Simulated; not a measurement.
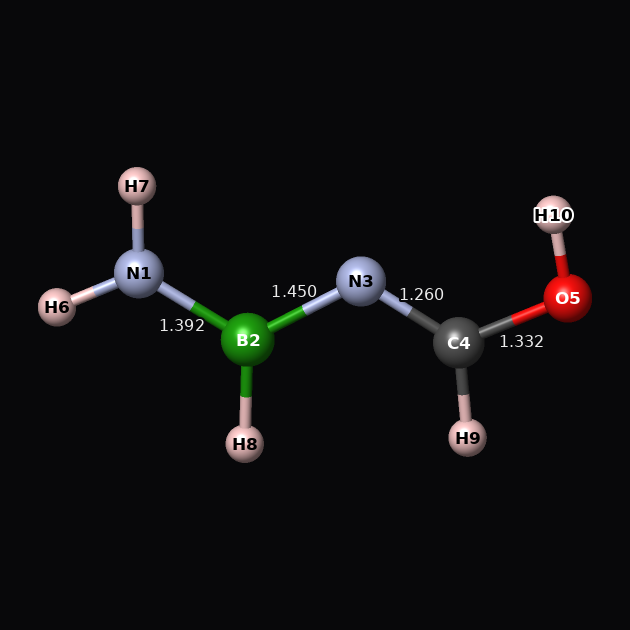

Bond lengths are marked in Å; every bond is drawn as one stick. The computed structure is the end point of a PBE0-D4/def2-TZVP optimisation.

> Assign a bond order to each marked bond.

N1–B2 single; B2–N3 single; N3–C4 double; C4–O5 single.

> Give the structure as SMILES.

NB/N=C/O

The PBE0-D4/def2-TZVP relaxation behind this (10 atoms in its input) took 37 s of wall time on 2 threads of Arm Neoverse V1. The host was shared, and the program was a development build.
